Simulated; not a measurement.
Geometry relaxation, with input and output: BNH3

System: BNH3, multiplicity 2, SMILES B[NH].
Method: HF/STO-3G, UHF.

The geometry comes from this level: PBE0-D4/def2-TZVP. Figures and captions count atoms from 1; the log counts them from 0 in places.

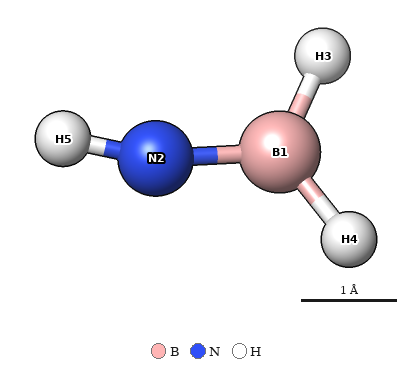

Fig. 1: The starting structure (ball-and-stick view, seen at a tilt; atoms are numbered from 1 in the order of the input).

**Input**
```yaml
crystal:
  periodic: [false, false, false]
  atoms:
    - {symbol: B, position_ang: [-0.310800, -0.370100, -0.091600]}
    - {symbol: N, position_ang: [0.531200, 0.655200, -0.019800]}
    - {symbol: H, position_ang: [-0.414800, -1.107400, 0.862500]}
    - {symbol: H, position_ang: [-0.964100, -0.573100, -1.081900]}
    - {symbol: H, position_ang: [1.208400, 1.321700, 0.289300]}
basis:
  gaussian: {orbitals: STO-3G}
magnetization: {spin_polarized: true, initial_magnetization: 1}
hamiltonian: {xc: hf}
relax: {f_tol: 0.002}
output: {orbitals: {seedname: orbitals}}
```

Hardware: 1 thread of Arm Neoverse N1, 112 GiB of memory available, shared host.

Run as:
```bash
dft run molecule.yaml --threads 1 --pin off --max-ram 3480MiB --events-out events.jsonl --progress --plain --runs-dir runs
```

**Log**
```
The last accepted step is kept in runs//last_step.txt (removed where the run ends without a failure and the disk answers)
Functional definition: HF
  name "HF"
  exchange = exact_x
  correlation = 0
186 factors; integrals over basis functions are off by at most 1.1e-5 eV
mean field evaluation 1: about -2170.3346 eV, gradient 1.1e1 eV
mean field evaluation 2: about -2170.3436 eV, gradient 1.1e1 eV
mean field evaluation 4: about -2171.7185 eV, gradient 1.8e0 eV
mean field evaluation 8: about -2171.7888 eV, gradient 2.4e-3 eV
mean field -2171.78789464 eV, -79.8117330375 hartree, gradient 3.5e-5 eV, S^2 0.779271; 0 other end points of the search recorded, 0 dependent functions left out
the calculation of the forces begins
reference -2171.78789464 eV, -79.8117330375 hartree; 8, 7 occupied and 5, 6 virtual orbitals, 186 factors
relax step   1: F+E_penalty+E_count = -2171.78789464 eV  Δ(F+E_penalty+E_count) = +0.000e0 eV  max|allowed force component| = 1.897e0 eV/Å  Δτ_max = 0.0000 Å  (34 SCF iters, accepted)
these checks for a lower state are left out or cut short: starts, cluster_reference, orbital_swaps, neighbouring_geometries, increment
186 factors; integrals over basis functions are off by at most 1.1e-5 eV
mean field evaluation 16: about -2171.8786 eV, gradient 9.4e-5 eV
mean field -2171.87858177 eV, -79.8150657280 hartree, gradient 1.8e-5 eV, S^2 0.779990; 0 other end points of the search recorded, 0 dependent functions left out
the calculation of the forces begins
reference -2171.87858177 eV, -79.8150657280 hartree; 8, 7 occupied and 5, 6 virtual orbitals, 186 factors
relax step   2: F+E_penalty+E_count = -2171.87858177 eV  Δ(F+E_penalty+E_count) = -9.069e-2 eV  max|allowed force component| = 3.499e-1 eV/Å  Δτ_max = 0.0366 Å  (29 SCF iters, accepted)
these checks for a lower state are left out or cut short: starts, cluster_reference, orbital_swaps, neighbouring_geometries, increment
186 factors; integrals over basis functions are off by at most 1.1e-5 eV
mean field -2171.88407916 eV, -79.8152677531 hartree, gradient 8.8e-5 eV, S^2 0.779931; 0 other end points of the search recorded, 0 dependent functions left out
the calculation of the forces begins
reference -2171.88407916 eV, -79.8152677531 hartree; 8, 7 occupied and 5, 6 virtual orbitals, 186 factors
relax step   3: F+E_penalty+E_count = -2171.88407916 eV  Δ(F+E_penalty+E_count) = -5.497e-3 eV  max|allowed force component| = 2.951e-1 eV/Å  Δτ_max = 0.0091 Å  (27 SCF iters, accepted)
these checks for a lower state are left out or cut short: starts, cluster_reference, orbital_swaps, neighbouring_geometries, increment
186 factors; integrals over basis functions are off by at most 1.1e-5 eV
mean field -2171.89846366 eV, -79.8157963737 hartree, gradient 8.9e-5 eV, S^2 0.778708; 0 other end points of the search recorded, 0 dependent functions left out
the calculation of the forces begins
reference -2171.89846366 eV, -79.8157963737 hartree; 8, 7 occupied and 5, 6 virtual orbitals, 186 factors
relax step   4: F+E_penalty+E_count = -2171.89846366 eV  Δ(F+E_penalty+E_count) = -1.438e-2 eV  max|allowed force component| = 5.178e-1 eV/Å  Δτ_max = 0.0484 Å  (36 SCF iters, accepted)
these checks for a lower state are left out or cut short: starts, cluster_reference, orbital_swaps, neighbouring_geometries, increment
186 factors; integrals over basis functions are off by at most 1.2e-5 eV
mean field evaluation 32: about -2171.9048 eV, gradient 5.0e-5 eV
mean field -2171.91355619 eV, -79.8163510142 hartree, gradient 8.8e-5 eV, S^2 0.776098; 0 other end points of the search recorded, 0 dependent functions left out
the calculation of the forces begins
reference -2171.91355619 eV, -79.8163510142 hartree; 8, 7 occupied and 5, 6 virtual orbitals, 186 factors
relax step   5: F+E_penalty+E_count = -2171.91355619 eV  Δ(F+E_penalty+E_count) = -1.509e-2 eV  max|allowed force component| = 8.665e-2 eV/Å  Δτ_max = 0.0790 Å  (37 SCF iters, accepted)
these checks for a lower state are left out or cut short: starts, cluster_reference, orbital_swaps, neighbouring_geometries, increment
186 factors; integrals over basis functions are off by at most 1.1e-5 eV
mean field -2171.91414977 eV, -79.8163728276 hartree, gradient 8.8e-5 eV, S^2 0.776241; 0 other end points of the search recorded, 0 dependent functions left out
the calculation of the forces begins
reference -2171.91414977 eV, -79.8163728276 hartree; 8, 7 occupied and 5, 6 virtual orbitals, 186 factors
relax step   6: F+E_penalty+E_count = -2171.91414977 eV  Δ(F+E_penalty+E_count) = -5.936e-4 eV  max|allowed force component| = 6.070e-3 eV/Å  Δτ_max = 0.0103 Å  (29 SCF iters, accepted)
these checks for a lower state are left out or cut short: starts, cluster_reference, orbital_swaps, neighbouring_geometries, increment
186 factors; integrals over basis functions are off by at most 1.1e-5 eV
mean field -2171.91415388 eV, -79.8163729787 hartree, gradient 8.8e-5 eV, S^2 0.776274; 0 other end points of the search recorded, 0 dependent functions left out
the calculation of the forces begins
reference -2171.91415388 eV, -79.8163729787 hartree; 8, 7 occupied and 5, 6 virtual orbitals, 186 factors
relax step   7: F+E_penalty+E_count = -2171.91415388 eV  Δ(F+E_penalty+E_count) = -4.112e-6 eV  max|allowed force component| = 5.167e-4 eV/Å  Δτ_max = 0.0010 Å  (29 SCF iters, accepted)
```

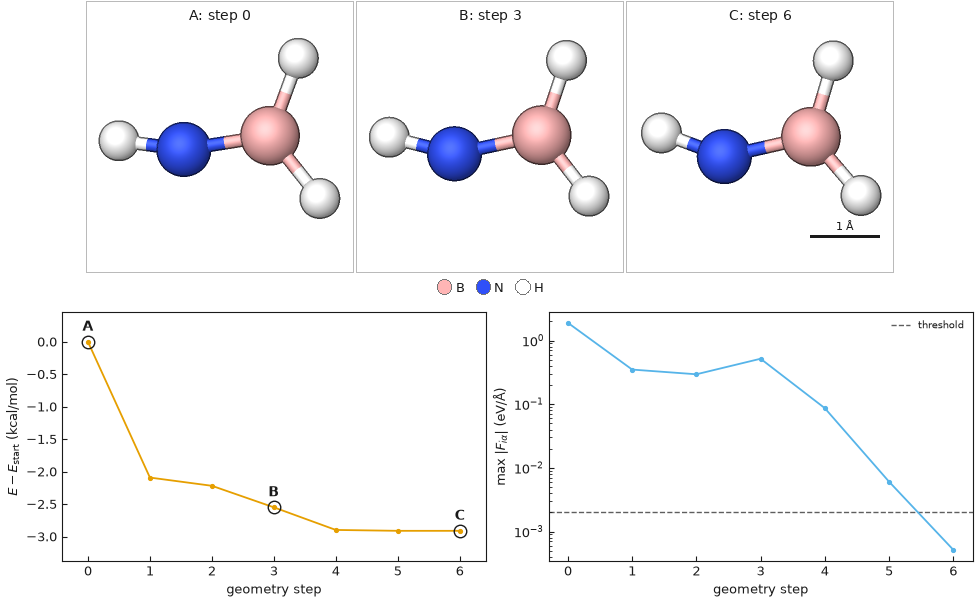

Fig. 2: Frames of the relaxation (ball-and-stick view, seen at a tilt) above the curves, on which the letters mark them (the first geometry is step 0 here and step 1 in the log).

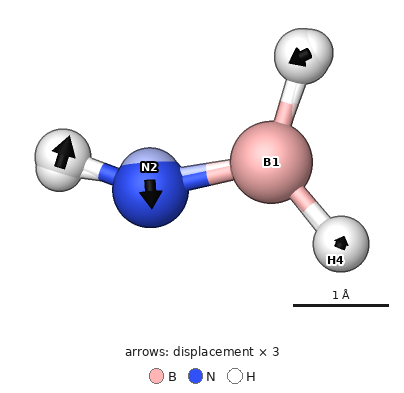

Fig. 3: Start (faint) and end (solid) with the displacements as black arrows, magnified 3 times (ball-and-stick view, seen at a tilt). The two geometries are laid on each other by the best rigid fit. The largest move after the best rigid fit is that of H5, 0.12 Å. By element the largest moves are H 0.12 Å, N 0.11 Å, B 0.02 Å. Among the contacts that change: B1–H3 1.210 → 1.163 Å, B1–H4 1.204 → 1.160 Å, N2–H5 0.999 → 1.025 Å, B1–N2 1.329 → 1.350 Å. Among the angles that change: B1–N2–H5 163.9° → 147.8°. After 6 geometry steps the energy has fallen by 2.91 kcal/mol. Largest force component: 1.9 eV/Å at the start, 0.00052 eV/Å at the end. (Atoms are counted from 1 in the order of the input.)

```
186 factors; integrals over basis functions are off by at most 1.1e-5 eV
mean field -2171.91415388 eV, -79.8163729787 hartree, gradient 8.8e-5 eV, S^2 0.776274; 1 other end points of the search recorded, 0 dependent functions left out
the calculation of the forces begins
reference -2171.91415388 eV, -79.8163729787 hartree; 8, 7 occupied and 5, 6 virtual orbitals, 186 factors
Total energy: -2171.91415388 eV, -79.8163729787 hartree
Atom 0 at    -0.322904    -0.374160    -0.109536 Å, force     0.000230    -0.000032     0.000517 eV/Å
Atom 1 at     0.508499     0.689223    -0.117277 Å, force    -0.000111    -0.000076    -0.000143 eV/Å
Atom 2 at    -0.368264    -1.037521     0.844286 Å, force    -0.000091    -0.000053    -0.000103 eV/Å
Atom 3 at    -0.969514    -0.603577    -1.044540 Å, force    -0.000002     0.000133    -0.000201 eV/Å
Atom 4 at     1.202082     1.252335     0.385567 Å, force    -0.000027     0.000028    -0.000070 eV/Å
Dipole moment:     0.239222     0.235736     0.108005 e Å
```

**Trajectory as extended XYZ (Å, eV, eV/Å), 7 frames, from step=1 to step=7**
```
5
Properties=species:S:1:pos:R:3:forces:R:3 step=1 energy=-2171.78789
B    -0.3108   -0.3701   -0.0916   -1.3706  -1.8971   0.2433
N     0.5312    0.6552   -0.0198   -0.4738  -0.1445  -0.7250
H    -0.4148   -1.1074    0.8625    0.1209   0.8772  -1.1409
H    -0.9641   -0.5731   -1.0819    0.7977   0.3344   1.0721
H     1.2084    1.3217    0.2893    0.9258   0.8299   0.5505
5
Properties=species:S:1:pos:R:3:forces:R:3 step=2 energy=-2171.87858
B    -0.3221   -0.3867   -0.0879   -0.1666  -0.3499   0.2144
N     0.5234    0.6507   -0.0281    0.0940   0.3267  -0.3263
H    -0.4204   -1.0950    0.8316    0.0124   0.0373  -0.0326
H    -0.9470   -0.5720   -1.0495    0.0407   0.0630  -0.0165
H     1.2160    1.3292    0.2925    0.0195  -0.0771   0.1610
5
Properties=species:S:1:pos:R:3:forces:R:3 step=3 energy=-2171.88408
B    -0.3236   -0.3900   -0.0871    0.0342  -0.0405   0.1545
N     0.5219    0.6539   -0.0365   -0.0209   0.1580  -0.2951
H    -0.4182   -1.0929    0.8332    0.0029  -0.0221   0.0330
H    -0.9460   -0.5705   -1.0491   -0.0106   0.0095  -0.0448
H     1.2159    1.3258    0.2980   -0.0056  -0.1048   0.1523
5
Properties=species:S:1:pos:R:3:forces:R:3 step=4 energy=-2171.89846
B    -0.3334   -0.3882   -0.0864    0.5178   0.5106  -0.1497
N     0.5117    0.6719   -0.0803   -0.0758  -0.0655   0.0210
H    -0.3982   -1.0773    0.8400   -0.0446  -0.0874   0.1799
H    -0.9462   -0.5780   -1.0491   -0.1659  -0.0904  -0.0434
H     1.2160    1.2979    0.3344   -0.2316  -0.2673  -0.0079
5
Properties=species:S:1:pos:R:3:forces:R:3 step=5 energy=-2171.91356
B    -0.3238   -0.3739   -0.1117    0.0116   0.0494  -0.0557
N     0.5074    0.6891   -0.1193   -0.0614  -0.0338  -0.0696
H    -0.3613   -1.0291    0.8451   -0.0375  -0.0816   0.0536
H    -0.9712   -0.6048   -1.0460    0.0007  -0.0111   0.0192
H     1.1988    1.2450    0.3905    0.0866   0.0771   0.0524
5
Properties=species:S:1:pos:R:3:forces:R:3 step=6 energy=-2171.91415
B    -0.3228   -0.3739   -0.1097   -0.0032  -0.0010  -0.0054
N     0.5085    0.6896   -0.1179   -0.0036  -0.0061   0.0023
H    -0.3679   -1.0370    0.8443    0.0008   0.0006   0.0010
H    -0.9698   -0.6040   -1.0445    0.0030   0.0023   0.0025
H     1.2019    1.2516    0.3863    0.0031   0.0042  -0.0004
5
Properties=species:S:1:pos:R:3:forces:R:3 step=7 energy=-2171.91415
B    -0.3229   -0.3742   -0.1095    0.0002   0.0000   0.0005
N     0.5085    0.6892   -0.1173   -0.0001  -0.0001  -0.0001
H    -0.3683   -1.0375    0.8443   -0.0001  -0.0001  -0.0001
H    -0.9695   -0.6036   -1.0445    0.0000   0.0001  -0.0002
H     1.2021    1.2523    0.3856    0.0000   0.0000  -0.0001
```

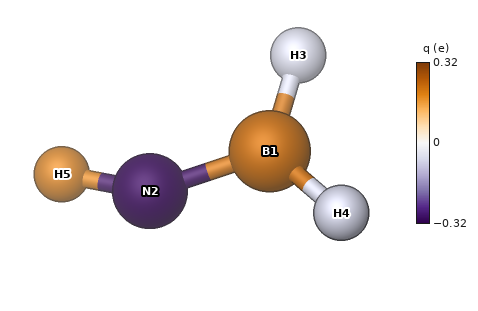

Fig. 4: Mulliken charges, as the colour of each atom (ball-and-stick view, seen at a tilt; atoms are numbered from 1 in the order of the input). By element: B +0.23, N −0.31 and H −0.07 to +0.21 e.

**Summary**

| quantity | value |
| --- | --- |
| outcome | converged |
| total energy | −79.816373 hartree |
| basis functions | 13 |
| largest force | 0.001 eV/Å |
| ⟨S²⟩ | 0.776 |
| SCF solution under orbital rotations | stable |
| HOMO (either spin) | −9.41 eV |
| LUMO (either spin) | 6.95 eV |
| dipole moment | 1.69 D |
| wall time | 2.4 s |
| peak memory | 0.081 GiB |
